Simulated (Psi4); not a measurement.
# HF/STO-3G run of C3H7F (1-fluoropropane)

What is the vertical singlet–triplet gap of C3H7F (1-fluoropropane) at HF/STO-3G? 

Program for the calculation: Psi4 1.11.

3 further runs of the same task are left out: 1 that didn't finish, 2 set aside as unsound or not needed. Runs told in other sessions of the task aren't counted.

**1. Starting point**

C3H7F: 11 atoms, total charge 0, spin state singlet. As SMILES, `CCCF`. The coordinates come from a PBE0-D4/def2-TZVP relaxation. This is one conformer, not always the lowest.

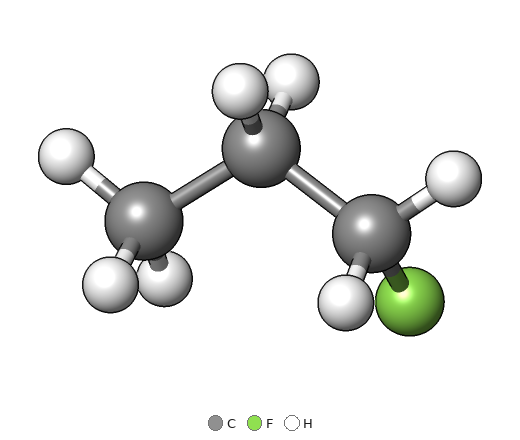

The structure, seen from a chosen angle (carbon grey, fluorine green, hydrogen white).

**2. A single-point energy at HF/STO-3G**

Input file calc.in:

```
memory 2200 mb

molecule molecule1 {
  C
  C 1 r2
  C 2 r3 1 a3
  F 3 r4 2 a4 1 d4
  H 1 r5 2 a5 3 d5
  H 1 r6 5 a6 2 d6
  H 1 r7 5 a7 6 d7
  H 2 r8 3 a8 4 d8
  H 2 r9 8 a9 3 d9
  H 3 r10 4 a10 2 d10
  H 3 r11 10 a11 4 d11

  r2 = 1.518749
  r3 = 1.507048
  a3 = 113.1545
  r4 = 1.387098
  a4 = 110.38565
  d4 = 62.53788
  r5 = 1.091448
  a5 = 110.85081
  d5 = -59.1925
  r6 = 1.09173
  a6 = 107.96264
  d6 = 122.02929
  r7 = 1.093651
  a7 = 107.7943
  d7 = 116.195
  r8 = 1.094728
  a8 = 108.59171
  d8 = -60.41284
  r9 = 1.095956
  a9 = 106.55499
  d9 = 115.45169
  r10 = 1.095669
  a10 = 107.24597
  d10 = 121.38574
  r11 = 1.094159
  a11 = 108.91414
  d11 = -115.90959
  symmetry c1
  no_reorient
  no_com
}

set globals {
  reference     rhf
  puream        true
  e_convergence 1e-09
  d_convergence 1e-08
  scf_type      pk
}

E, wfn = energy('hf/STO-3G', return_wfn=True)
oeprop(wfn, 'QUADRUPOLE', 'LOWDIN_CHARGES', 'MAYER_INDICES', title='HF')
```

Launch:

```
psi4 -i calc.in -o calc.out -n 1
```

calc.out:

```text
[...]
  Running in c1 symmetry.
[...]
  Nuclear repulsion =  130.744370933674418
[...]
  Multiplicity = 1
[...]
  Nalpha       = 17
  Nbeta        = 17
[...]
    Number of basis functions: 27
[...]
   @RHF iter   1:  -214.27105757987235   -3.17608e+00   1.01333e-02 ADIIS/DIIS
[...]
   @RHF iter  10:  -214.33122388510557   -3.12639e-13   4.22785e-09 DIIS
[...]
    Orbital Energies [Eh]
    ---------------------
    Doubly Occupied:
       1A    -25.906016     2A    -11.107422     3A    -11.053593
       4A    -11.040503     5A     -1.471767     6A     -1.022760
       7A     -0.888458     8A     -0.770362     9A     -0.623717
      10A     -0.610187    11A     -0.562579    12A     -0.522243
      13A     -0.496765    14A     -0.472634    15A     -0.450586
      16A     -0.400816    17A     -0.395195
[...]
  @RHF Final Energy:  -214.33122388510557
   => Energetics <=
    Nuclear Repulsion Energy =            130.7443709336744178
    One-Electron Energy =                -554.5599840321204965
    Two-Electron Energy =                 209.4843892133405063
    Total Energy =                       -214.3312238851055724
[...]
 Multipole Moments:
 ------------------------------------------------------------------------------------
     Multipole            Electronic (a.u.)      Nuclear  (a.u.)        Total (a.u.)
 ------------------------------------------------------------------------------------
 L = 1.  Multiply by 2.5417464519 to convert [e a0] to [Debye]
 Dipole X            :          3.4598622           -3.8326006           -0.3727384
 Dipole Y            :         -4.8028481            5.0884524            0.2856043
 Dipole Z            :          2.2781009           -2.1931965            0.0849044
 Magnitude           :                                                    0.4771923
 L = 2.  Multiply by 1.3450342976 to convert [e a0^2] to [Debye ang]
 Quadrupole XX       :        -65.2235563           47.4175899          -17.8059664
 Quadrupole XY       :         42.7206187          -41.9147194            0.8058993
[...]
```

It took 1.7 s on 1 thread of AMD EPYC 9R45 (Zen 5), shared host; peak memory 0.18 GiB.

**3. The triplet, same level**

Input file run_ase.py:

```python
import numpy as np
from ase.calculators.psi4 import Psi4
from ase import Atoms

atoms = Atoms(['C', 'C', 'C', 'F', 'H', 'H', 'H', 'H', 'H', 'H', 'H'], positions=[
    [-0.289630, 1.245420, -0.153930],
    [0.471690, -0.044890, -0.403110],
    [0.008430, -1.183980, 0.468130],
    [-1.317730, -1.489300, 0.199580],
    [-1.357130, 1.107780, -0.334920],
    [0.062640, 2.044560, -0.809030],
    [-0.166470, 1.581680, 0.879430],
    [0.378320, -0.346810, -1.451230],
    [1.541500, 0.099250, -0.213770],
    [0.073180, -0.923890, 1.530510],
    [0.595200, -2.089830, 0.288350],
])
calc = Psi4(atoms=atoms, method='scf', basis='STO-3G', memory='2200MB', num_threads=1, charge=0, multiplicity=3, label='c3h7f', reference='uhf')
calc.psi4.set_options({'puream': True, 'e_convergence': 1e-09, 'd_convergence': 1e-08, 'scf_type': 'pk', 'maxiter': 100})
atoms.calc = calc

print(f'energy: {atoms.get_potential_energy():.6f} eV')
```

Launch:

```
python run_ase.py
```

c3h7f.dat:

```text
[...]
  Running in c1 symmetry.
[...]
  Nuclear repulsion =  130.744369235261161
[...]
  Multiplicity = 3
[...]
  Nalpha       = 18
  Nbeta        = 16
[...]
    Number of basis functions: 27
[...]
   @UHF iter   1:  -213.72048435571111   -2.62551e+00   1.02979e-02 ADIIS/DIIS
[...]
   @UHF iter  29:  -213.95450313876486   -9.23706e-12   8.47905e-09 DIIS
[...]
   @S^2 Observed:                2.008236190E+00
[...]
    Orbital Energies [Eh]
    ---------------------
    Alpha Occupied:
       1A    -26.169580     2A    -11.027282     3A    -11.023825
       4A    -10.936457     5A     -1.709458     6A     -1.008503
       7A     -0.901341     8A     -0.800978     9A     -0.778692
      10A     -0.696771    11A     -0.673234    12A     -0.564889
      13A     -0.543489    14A     -0.488367    15A     -0.451950
      16A     -0.416017    17A     -0.412282    18A     -0.004804
    Alpha Virtual:
      19A      0.638635    20A      0.649797    21A      0.693421
      22A      0.734789    23A      0.762448    24A      0.783576
      25A      0.799601    26A      0.817106    27A      0.830589
[...]
  @UHF Final Energy:  -213.95450313876486
   => Energetics <=
    Nuclear Repulsion Energy =            130.7443692352611606
    One-Electron Energy =                -553.6487612152513975
    Two-Electron Energy =                 208.9498888412253734
    Total Energy =                       -213.9545031387648635
  UHF NO Occupations:
  HONO-2 :   16  A 1.9981616
  HONO-1 :   17  A 1.0000000
  HONO-0 :   18  A 1.0000000
  LUNO+0 :   19  A 0.0018384
  LUNO+1 :   20  A 0.0015325
[...]
 Multipole Moments:
 ------------------------------------------------------------------------------------
     Multipole            Electronic (a.u.)      Nuclear  (a.u.)        Total (a.u.)
 ------------------------------------------------------------------------------------
 L = 1.  Multiply by 2.5417464519 to convert [e a0] to [Debye]
 Dipole X            :         -4.7851406            4.2568865           -0.5282542
 Dipole Y            :         -5.3721666            5.1952610           -0.1769056
 Dipole Z            :          0.4432001           -0.5286460           -0.0854459
 Magnitude           :                                                    0.5636036
[...]
```

Standard output:

```text
energy: -5821.998577 eV
```

It took 1.9 s on 1 thread of AMD EPYC 9R45 (Zen 5), shared host; peak memory 0.19 GiB.

**4. Summary of results**

Level: HF/STO-3G.

| quantity | value |
| --- | --- |
| singlet: total energy | -214.33122 Eh |
| singlet: dipole moment | 1.21 D |
| singlet: HOMO energy | -10.75 eV |
| singlet: LUMO energy | 15.23 eV |
| singlet: HOMO–LUMO gap | 25.98 eV |
| triplet: total energy | -213.95450 Eh |
| triplet: dipole moment | 1.43 D |
| triplet: HOMO energy (highest over α and β) | -0.13 eV |
| triplet: LUMO energy (lowest over α and β) | 6.33 eV |
| triplet: ⟨S²⟩ | 2.008 |
| vertical energy of the triplet above the singlet | 10.251 eV |

**Reading.** At this shape the triplet lies 10.25 eV (989 kJ/mol) above the singlet. In a minimal basis such a difference can be off by several eV, whatever the method.
